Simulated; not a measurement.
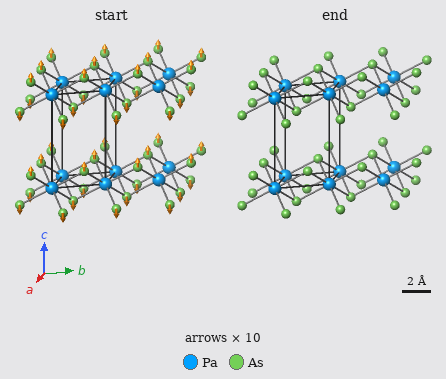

The structure of crystalline PaAs2 (built on the CdI2 type) before (left) and after (right) a relaxation, at one scale. The orange arrows give the displacements (the part carried along by the change of the cell is left out), 10 times their true length.

A ball-and-stick model of the cell of the calculation, repeated 1 × 2 × 1 with one cell outlined, seen slightly off an axis.

Case: volume 34.409 Å^3/atom.

Level of theory: DFT PBEsol, scalar-relativistic, plane waves, PAW.

The input:
```yaml
crystal:
  lattice:
    - [4.1326654475, 1.0e-10, 0.0]
    - [-2.0663327238, 3.5789932628, 0.0]
    - [0.0, 0.0, 6.9790477869]
  atoms:
    - { symbol: Pa, position: [0.0, 0.0, 0.0], spin: 0.05 }
    - { symbol: As, position: [0.3333333333, 0.6666666667, 0.1940612779] }
    - { symbol: As, position: [0.6666666667, 0.3333333333, 0.8059387221] }
basis:
  ecutwfc: 420
  ecutrho_ratio: 4
kpoints:
  mp_grid: { grid: [8, 8, 4] }
hamiltonian:
  xc: pbesol
scf:
  occupations: { method: gaussian, width: 0.05 }
output:
  forces: true
  stress: true
  eigenvalues: true
  populations: true
magnetization:
  spin_polarized: true
relax:
  f_tol: 0.04
  max_steps: 40
  cell: { stress_tol: 0.4, fix: [volume] }
```

**Describe what moved and what it gained.**

After 2 accepted moves (4 points after the start) the energy has fallen by 59.9 meV per cell of the calculation. The largest force component goes from 0.49 to 0.036 eV/Å. The pressure goes from 2.80 to −0.72 GPa. The line search rejected the trial step at point 1 of the run, counted from 0. At 1 point the geometry stayed and the basis and grid were re-selected for the new cell (energy shift of less than 0.05 meV per cell of the calculation at most each time). The largest moves relative to the cell, 0.075 Å, are those of As2 and As3. As2 goes along +c. Pa stays in place. The drawn cell changes at constant volume: a = b 4.133 → 4.208 Å (+1.8 %), c 6.979 → 6.731 Å (−3.6 %). Near-neighbour distances that change, for instance: Pa1–As2 2.744 → 2.795 Å. The space group stays P-3m1 (No. 164). The program noted that the starting moments weren't kept.

Run time: the PBEsol fixed-volume relaxation behind this (3 atoms in its input) took 25 s of wall time on 4 threads (processor not recorded). The program was a development build.
